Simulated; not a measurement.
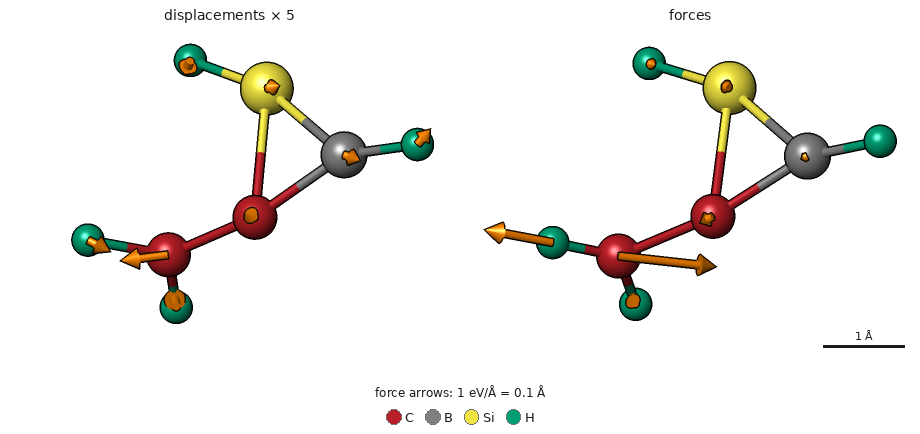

Left: C2H4BSi (charge +1), with orange arrows for the displacements applied to it. Right: the displaced structure with the computed forces. Style: ball-and-stick. Shown from a free direction.

The calculation used RHF-CCSD(T), frozen core/def2-TZVPP.

Question: Describe the distortion and the response.

Answer: All atoms are moved at random (σ = 0.06 Å) from the PBE0-D4/def2-TZVP minimum. Energy change: +100.3 kJ/mol. The largest force is 13 eV/Å, on a C atom. The forces point partly back along the displacements (cosine −0.68). At other levels of theory the same distortion costs 101.2 kJ/mol (RKS PBE-D4/def2-TZVPP), 105.9 kJ/mol (RKS r2SCAN-D4/def2-TZVPP), 109.1 kJ/mol (RKS PBE0-D4/def2-TZVPP), 109.9 kJ/mol (RKS wB97M-V/def2-TZVPP). Near-neighbour distances before and after: C–H 1.089 → 0.919 to 1.163 Å, C–C 1.342 → 1.442 Å, H–Si 1.482 → 1.559 Å, B–C 1.434 → 1.468 Å. Bond angles that change, for instance: H–C–H 117.4° → 126.9°, C–C–H 121.1° → 114.4°.

Run times: 10 timed runs behind this (inputs of 8 atoms) needed 1.1 to 93 s of wall time each (median 1.9 s), on 2 threads (processor not recorded). For example: PBE-D4/def2-TZVPP (2 runs), 1.1 to 1.2 s each; CCSD(T)/def2-TZVPP (2 runs), 13 to 93 s each. Each time covers all that its run computed. The program was a development build.
